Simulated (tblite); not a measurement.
# C₃H₅F₅GeS: geometry relaxation (part 1 of 4)

- system: C₃H₅F₅GeS, SMILES C[S][GeH2][C](F)(F)C(F)(F)F
- method: GFN2-xTB geometry optimisation, gas phase (tblite 0.8.0)

It belongs to a series of runs on one base structure; here: H on Ge replaced by C2F5.

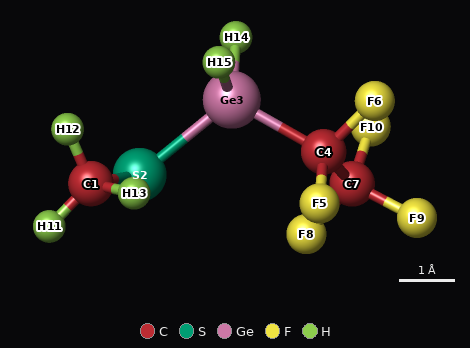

The input geometry (ball-and-stick view, seen at a tilt; atoms are numbered from 1 in the order of the input). Sticks mark near contacts. Bond lengths as drawn: C–C 1.50 Å, C–F 1.37 to 1.39 Å, C–Ge 1.94 Å, C–H 1.09 to 1.13 Å, C–S 1.84 Å, Ge–H 1.55 Å and Ge–S 2.20 Å.

### Input file
```
{"job": {"kind": "relax", "xc": "GFN2-xTB", "basis": "xTB"}, "charge": 0, "multiplicity": 1}
C      2.981500     0.513800    -0.073500
S      1.566300     0.299400    -1.227900
Ge     0.112900    -1.023100    -0.231800
C     -1.390100    -0.027000     0.488700
F     -0.947900     0.962500     1.354600
F     -2.104400    -0.917500     1.289000
C     -2.338500     0.514100    -0.533100
F     -1.765000     1.390200    -1.419700
F     -3.324700     1.177400     0.168800
F     -2.962300    -0.564900    -1.133300
H      3.682000     1.279700    -0.420500
H      3.468700    -0.478700     0.055800
H      2.533100     0.741500     0.939600
H     -0.346100    -2.208300    -1.124400
H      0.830200    -1.651100     0.989400
```

The first line tells a small driver script what to run in tblite; the rest is the geometry in Å.

Run on 1 CPU thread, shared host.

Launched with:
```bash
OMP_NUM_THREADS=1 python <driver script> task.json out
```

### The program's output
```
step      E/eV     max force
  0   -1028.83008    2.071
  1   -1029.13324    1.225
  2   -1029.27207    1.008
  3   -1029.32530    0.628
  4   -1029.35078    0.289
  5   -1029.35933    0.229
  6   -1029.36820    0.237
  7   -1029.37413    0.224
  8   -1029.37951    0.156
  9   -1029.38398    0.170
 10   -1029.38861    0.174
 11   -1029.39271    0.147
 12   -1029.39590    0.139
 13   -1029.39839    0.128
 14   -1029.40088    0.148
 15   -1029.40391    0.194
 16   -1029.40748    0.192
 17   -1029.41071    0.126
 18   -1029.41299    0.114
 19   -1029.41457    0.102
 20   -1029.41597    0.111
 21   -1029.41759    0.117
 22   -1029.41943    0.129
 23   -1029.42123    0.140
 24   -1029.42287    0.116
 25   -1029.42440    0.138
 26   -1029.42568    0.105
 27   -1029.42652    0.080
 28   -1029.42698    0.048
 29   -1029.42728    0.060
 30   -1029.42761    0.076
 31   -1029.42801    0.074
 32   -1029.42836    0.050
 33   -1029.42860    0.034
 34   -1029.42878    0.036
 35   -1029.42903    0.059
 36   -1029.42944    0.089
 37   -1029.43004    0.102
 38   -1029.43066    0.079
 39   -1029.43112    0.043
 40   -1029.43150    0.043
 41   -1029.43192    0.072
 42   -1029.43244    0.087
 43   -1029.43296    0.064
 44   -1029.43338    0.067
 45   -1029.43382    0.064
 46   -1029.43445    0.084
 47   -1029.43533    0.102
 48   -1029.43630    0.089
 49   -1029.43722    0.075
 50   -1029.43810    0.073
 51   -1029.43907    0.107
 52   -1029.44014    0.097
 53   -1029.44109    0.077
 54   -1029.44190    0.085
 55   -1029.44281    0.119
 56   -1029.44404    0.166
 57   -1029.44563    0.161
 58   -1029.44731    0.093
 59   -1029.44857    0.102
 60   -1029.44964    0.152
 61   -1029.45109    0.108
 62   -1029.45294    0.076
 63   -1029.45419    0.089
 64   -1029.45570    0.113
 65   -1029.45751    0.122
 66   -1029.46060    0.113
 67   -1029.46263    0.080
 68   -1029.46333    0.062
 69   -1029.46354    0.069
 70   -1029.46379    0.045
 71   -1029.46409    0.049
 72   -1029.46460    0.041
 73   -1029.46475    0.043
 74   -1029.46514    0.055
 75   -1029.46569    0.064
 76   -1029.46655    0.089
 77   -1029.46750    0.084
 78   -1029.46852    0.083
 79   -1029.46961    0.091
 80   -1029.47099    0.089
 81   -1029.47265    0.091
 82   -1029.47407    0.075
 83   -1029.47490    0.057
 84   -1029.47543    0.059
 85   -1029.47592    0.069
 86   -1029.47638    0.079
 87   -1029.47696    0.067
 88   -1029.47757    0.052
 89   -1029.47789    0.046
 90   -1029.47822    0.027
 91   -1029.47848    0.024
 92   -1029.47856    0.024
 93   -1029.47865    0.023
 94   -1029.47875    0.021
 95   -1029.47887    0.022
 96   -1029.47898    0.024
 97   -1029.47908    0.026
 98   -1029.47920    0.028
 99   -1029.47935    0.024
100   -1029.47948    0.024
101   -1029.47955    0.023
102   -1029.47959    0.023
103   -1029.47963    0.022
104   -1029.47970    0.020
105   -1029.47983    0.030
106   -1029.48001    0.039
107   -1029.48016    0.037
108   -1029.48024    0.028
109   -1029.48028    0.022
110   -1029.48034    0.021
111   -1029.48041    0.023
112   -1029.48046    0.022
113   -1029.48050    0.016
114   -1029.48053    0.015
115   -1029.48056    0.015
116   -1029.48061    0.013
117   -1029.48064    0.009
```

### Trajectory as extended XYZ (Å, eV, eV/Å), 53 of the 118 frames kept, from step=0 to step=117
```
15
Properties=species:S:1:pos:R:3:forces:R:3 step=0 energy=-1028.83008
C     2.9815    0.5138   -0.0735   -0.4620  -1.0210   1.7190
S     1.5663    0.2994   -1.2279    0.1940   0.4390  -0.6220
Ge    0.1129   -1.0231   -0.2318    1.5840  -1.2460  -0.2890
C    -1.3901   -0.0270    0.4887   -0.1530  -0.0500   1.4330
F    -0.9479    0.9625    1.3546   -0.4060  -0.6540  -0.7840
F    -2.1044   -0.9175    1.2890    0.3660   0.7380  -0.5430
C    -2.3385    0.5141   -0.5331   -1.5470   0.6300   0.6070
F    -1.7650    1.3902   -1.4197   -0.9210  -1.5820   0.9680
F    -3.3247    1.1774    0.1688    0.6580  -0.2890  -1.3100
F    -2.9623   -0.5649   -1.1333    1.0780   1.5940   0.1110
H     3.6820    1.2797   -0.4205   -0.5620  -0.3400   0.0330
H     3.4687   -0.4787    0.0558   -0.0560   0.7610  -0.3530
H     2.5331    0.7415    0.9396    0.6530   0.2070  -1.0610
H    -0.3461   -2.2083   -1.1244   -0.0460   0.5940   0.3150
H     0.8302   -1.6511    0.9894   -0.3780   0.2180  -0.2240
15
Properties=species:S:1:pos:R:3:forces:R:3 step=2 energy=-1029.27207
C     2.9701    0.4901   -0.0348   -0.1410  -0.0510  -0.4320
S     1.5759    0.3144   -1.2471    0.2270   0.1410  -0.1220
Ge    0.1642   -1.0600   -0.2424    0.4330   0.0170  -0.2000
C    -1.3898   -0.0333    0.5155    0.2900  -0.2580  -0.4170
F    -0.9589    0.9483    1.3359    0.0720   0.1710   0.1290
F    -2.0981   -0.8986    1.2794   -0.1680  -0.1510   0.3280
C    -2.3720    0.5253   -0.5020    0.4750  -0.2950   0.5270
F    -1.7953    1.3387   -1.3913   -0.0820  -0.2950   0.0060
F    -3.3183    1.1787    0.1291   -0.8050   0.6050  -0.0430
F    -2.9287   -0.5146   -1.1356    0.1190   0.1110  -0.3710
H     3.6549    1.2603   -0.4153   -0.4650  -0.3270   0.1190
H     3.4709   -0.4608    0.0450    0.2330  -0.1880  -0.0740
H     2.5506    0.7521    0.9157   -0.0620   0.3310   0.3940
H    -0.3481   -2.1876   -1.1137   -0.0740   0.2060   0.0670
H     0.8182   -1.6448    0.9833   -0.0530  -0.0170   0.0880
15
Properties=species:S:1:pos:R:3:forces:R:3 step=4 energy=-1029.35078
C     2.9568    0.4783   -0.0371   -0.1530  -0.1060   0.0080
S     1.5883    0.3247   -1.2591    0.0590   0.0190  -0.1060
Ge    0.1983   -1.0672   -0.2548    0.0490   0.2760  -0.0700
C    -1.3781   -0.0462    0.5126   -0.0230  -0.0570   0.1320
F    -0.9579    0.9495    1.3347    0.1550  -0.0220   0.0470
F    -2.1009   -0.8997    1.2905    0.1090  -0.1330   0.1900
C    -2.3697    0.5200   -0.4734   -0.1350   0.0280  -0.1300
F    -1.8045    1.3127   -1.3828    0.2380   0.0960  -0.0160
F    -3.3469    1.2018    0.1132   -0.1270   0.0580  -0.0740
F    -2.9142   -0.4971   -1.1519   -0.0610  -0.1620  -0.0940
H     3.6284    1.2431   -0.4106   -0.1030   0.0190  -0.0680
H     3.4819   -0.4642    0.0384    0.0650  -0.1150  -0.0080
H     2.5541    0.7693    0.9237   -0.0220   0.0850   0.1120
H    -0.3528   -2.1728   -1.1086   -0.0880   0.0590  -0.0490
H     0.8129   -1.6442    0.9868    0.0380  -0.0440   0.1260
15
Properties=species:S:1:pos:R:3:forces:R:3 step=7 energy=-1029.37413
C     2.9433    0.4663   -0.0335    0.0800   0.0320   0.0670
S     1.5983    0.3303   -1.2752    0.0090  -0.0220  -0.0280
Ge    0.2116   -1.0472   -0.2625   -0.1340  -0.0290   0.0830
C    -1.3827   -0.0526    0.5227   -0.1130   0.0600   0.0060
F    -0.9427    0.9451    1.3380    0.0170  -0.0750  -0.0110
F    -2.0873   -0.9115    1.3130    0.1470   0.0110   0.0570
C    -2.3797    0.5190   -0.4749    0.0240  -0.0370   0.0010
F    -1.7851    1.3100   -1.3766    0.0790  -0.0540   0.1370
F    -3.3653    1.2115    0.0950    0.0690  -0.1040  -0.1860
F    -2.9141   -0.5024   -1.1642    0.0090   0.0600   0.0430
H     3.6067    1.2366   -0.4151   -0.0320  -0.0080  -0.0230
H     3.4880   -0.4730    0.0361   -0.1100   0.0580   0.0360
H     2.5535    0.7803    0.9329   -0.0140  -0.0930  -0.0890
H    -0.3627   -2.1584   -1.1109   -0.0160   0.1260  -0.0030
H     0.8138   -1.6459    0.9965   -0.0160   0.0730  -0.0890
15
Properties=species:S:1:pos:R:3:forces:R:3 step=9 energy=-1029.38398
C     2.9411    0.4629   -0.0291   -0.0040   0.0620  -0.1080
S     1.6036    0.3304   -1.2845   -0.0340  -0.0830   0.0870
Ge    0.2066   -1.0358   -0.2606   -0.0850  -0.0460   0.0140
C    -1.3921   -0.0522    0.5283    0.1100  -0.0470  -0.0340
F    -0.9328    0.9382    1.3400   -0.0590   0.0350   0.0050
F    -2.0694   -0.9181    1.3303    0.0200   0.0250   0.0330
C    -2.3823    0.5153   -0.4771    0.1120  -0.0620   0.1120
F    -1.7664    1.3070   -1.3645    0.0550  -0.0900   0.0780
F    -3.3712    1.2095    0.0732   -0.0710   0.0160  -0.0800
F    -2.9147   -0.5038   -1.1680    0.0530   0.0340  -0.0180
H     3.5946    1.2341   -0.4197    0.0690   0.0310   0.0040
H     3.4834   -0.4750    0.0382   -0.0630   0.0060   0.0480
H     2.5510    0.7790    0.9330   -0.0600  -0.0730  -0.0150
H    -0.3695   -2.1421   -1.1132   -0.0120   0.0970  -0.0100
H     0.8138   -1.6415    0.9955   -0.0320   0.0930  -0.1150
15
Properties=species:S:1:pos:R:3:forces:R:3 step=11 energy=-1029.39271
C     2.9387    0.4638   -0.0310   -0.0600   0.0150  -0.0880
S     1.6050    0.3240   -1.2870   -0.0850  -0.0740   0.0540
Ge    0.1962   -1.0285   -0.2583    0.0500   0.0180  -0.0920
C    -1.3937   -0.0547    0.5336    0.1140  -0.0590   0.0720
F    -0.9282    0.9345    1.3417   -0.0600   0.1220   0.0230
F    -2.0509   -0.9221    1.3481   -0.0720  -0.0090   0.0270
C    -2.3789    0.5085   -0.4725    0.0120  -0.0070   0.0490
F    -1.7442    1.2976   -1.3473    0.0910  -0.0460  -0.0090
F    -3.3798    1.2074    0.0470   -0.0630   0.0540   0.0490
F    -2.9106   -0.5030   -1.1723    0.0980  -0.0650  -0.0470
H     3.5896    1.2348   -0.4239    0.0950   0.0350   0.0250
H     3.4740   -0.4756    0.0436    0.0100  -0.0260   0.0160
H     2.5443    0.7719    0.9305   -0.0690  -0.0030   0.0130
H    -0.3771   -2.1201   -1.1166   -0.0510   0.0030  -0.0610
H     0.8113   -1.6304    0.9861   -0.0120   0.0420  -0.0320
15
Properties=species:S:1:pos:R:3:forces:R:3 step=14 energy=-1029.40088
C     2.9328    0.4658   -0.0378    0.0090  -0.0270   0.0640
S     1.5976    0.3129   -1.2874    0.0360   0.0790  -0.1150
Ge    0.1919   -1.0233   -0.2656   -0.0260  -0.0220  -0.0090
C    -1.3890   -0.0591    0.5477   -0.1100   0.0780   0.0610
F    -0.9322    0.9444    1.3456   -0.0480   0.0360   0.0240
F    -2.0424   -0.9254    1.3664   -0.0310   0.0180   0.0260
C    -2.3746    0.5018   -0.4639    0.0150  -0.0010  -0.0380
F    -1.7154    1.2828   -1.3313    0.0330  -0.0040   0.0120
F    -3.3884    1.2080    0.0285    0.1150  -0.0610   0.0230
F    -2.8931   -0.5082   -1.1789    0.0960  -0.0430   0.0340
H     3.5938    1.2367   -0.4232   -0.0310  -0.0510   0.0450
H     3.4658   -0.4764    0.0492    0.0050   0.0240  -0.0310
H     2.5311    0.7655    0.9259   -0.0270   0.0410  -0.0510
H    -0.3906   -2.1010   -1.1278   -0.0630  -0.0340  -0.0730
H     0.8083   -1.6165    0.9742    0.0270  -0.0320   0.0280
15
Properties=species:S:1:pos:R:3:forces:R:3 step=16 energy=-1029.40748
C     2.9269    0.4651   -0.0403    0.0000  -0.0180   0.0240
S     1.5935    0.3106   -1.2977    0.1320   0.1080  -0.0890
Ge    0.1873   -1.0201   -0.2751   -0.1220  -0.0270   0.0800
C    -1.3922   -0.0568    0.5659   -0.0390   0.0460  -0.0420
F    -0.9420    0.9598    1.3523   -0.0630  -0.0560   0.0330
F    -2.0420   -0.9264    1.3843    0.0010   0.0910   0.0210
C    -2.3684    0.4959   -0.4597    0.1120  -0.0360  -0.0010
F    -1.6874    1.2704   -1.3189   -0.0460   0.0160   0.0240
F    -3.3860    1.2045    0.0191    0.1030  -0.0820  -0.0550
F    -2.8672   -0.5194   -1.1823    0.0420   0.0100   0.0650
H     3.5965    1.2340   -0.4172   -0.0850  -0.0540   0.0270
H     3.4609   -0.4761    0.0507   -0.0190   0.0080  -0.0290
H     2.5159    0.7654    0.9187   -0.0190   0.0400  -0.0340
H    -0.4089   -2.0903   -1.1458   -0.0280   0.0140  -0.0110
H     0.8088   -1.6086    0.9676    0.0290  -0.0590  -0.0130
15
Properties=species:S:1:pos:R:3:forces:R:3 step=18 energy=-1029.41299
C     2.9204    0.4630   -0.0416   -0.0360  -0.0060  -0.0320
S     1.5970    0.3138   -1.3117    0.0450  -0.0020   0.0270
Ge    0.1767   -1.0166   -0.2797   -0.0180   0.0400   0.0290
C    -1.3960   -0.0530    0.5808    0.1020  -0.0360  -0.0350
F    -0.9541    0.9704    1.3610   -0.0330  -0.0470   0.0520
F    -2.0413   -0.9221    1.4026   -0.0190   0.0920   0.0100
C    -2.3568    0.4887   -0.4566    0.0820  -0.0220   0.0090
F    -1.6633    1.2610   -1.3068   -0.0440   0.0410  -0.0240
F    -3.3787    1.1967    0.0068    0.0000  -0.0280  -0.0520
F    -2.8416   -0.5302   -1.1819    0.0080  -0.0120   0.0290
H     3.5940    1.2292   -0.4107   -0.0440   0.0090  -0.0090
H     3.4552   -0.4763    0.0506   -0.0310  -0.0340  -0.0050
H     2.5005    0.7677    0.9107   -0.0260   0.0210   0.0090
H    -0.4276   -2.0790   -1.1626   -0.0010   0.0530   0.0490
H     0.8110   -1.6053    0.9607    0.0130  -0.0700  -0.0570
15
Properties=species:S:1:pos:R:3:forces:R:3 step=20 energy=-1029.41597
C     2.9153    0.4613   -0.0428   -0.0160   0.0030   0.0020
S     1.6015    0.3152   -1.3173   -0.0680  -0.0620   0.0370
Ge    0.1711   -1.0123   -0.2798    0.1010   0.0350  -0.0310
C    -1.3925   -0.0528    0.5865    0.0520   0.0000   0.0340
F    -0.9612    0.9717    1.3685    0.0320   0.0150   0.0490
F    -2.0414   -0.9141    1.4121   -0.0350   0.0190  -0.0070
C    -2.3469    0.4842   -0.4554   -0.0140   0.0190  -0.0240
F    -1.6546    1.2594   -1.3024   -0.0020   0.0290  -0.0540
F    -3.3745    1.1904   -0.0033   -0.0290  -0.0040   0.0010
F    -2.8289   -0.5361   -1.1795    0.0290  -0.0460  -0.0060
H     3.5892    1.2274   -0.4086   -0.0040   0.0310  -0.0210
H     3.4500   -0.4783    0.0502   -0.0360  -0.0240   0.0120
H     2.4918    0.7701    0.9070   -0.0190  -0.0030   0.0110
H    -0.4367   -2.0695   -1.1669   -0.0020   0.0560   0.0570
H     0.8131   -1.6088    0.9535    0.0100  -0.0690  -0.0610
15
Properties=species:S:1:pos:R:3:forces:R:3 step=22 energy=-1029.41943
C     2.9085    0.4599   -0.0441    0.0160   0.0170   0.0400
S     1.6017    0.3127   -1.3213   -0.0810  -0.0290  -0.0240
Ge    0.1723   -1.0058   -0.2817    0.0760  -0.0270   0.0020
C    -1.3845   -0.0515    0.5952   -0.0770   0.0890   0.0530
F    -0.9676    0.9747    1.3817    0.0920   0.0500   0.0140
F    -2.0454   -0.9022    1.4216   -0.0110  -0.0540  -0.0410
C    -2.3351    0.4804   -0.4555   -0.0590   0.0390  -0.0280
F    -1.6460    1.2596   -1.3020    0.0090  -0.0230  -0.0370
F    -3.3709    1.1820   -0.0144   -0.0150  -0.0090   0.0270
F    -2.8103   -0.5464   -1.1765    0.0640  -0.0240  -0.0110
H     3.5831    1.2273   -0.4072    0.0040   0.0070  -0.0170
H     3.4406   -0.4821    0.0506   -0.0380   0.0210   0.0270
H     2.4799    0.7729    0.9031    0.0020  -0.0260   0.0000
H    -0.4474   -2.0540   -1.1671   -0.0090   0.0390   0.0320
H     0.8167   -1.6195    0.9394    0.0290  -0.0700  -0.0360
```

Timing: the GFN2-xTB geometry optimisation behind this (15 atoms in its input) took 0.81 s of wall time on one thread of Arm Neoverse V2, with a peak memory of 0.18 GiB. The machine was shared, so the time is rough.
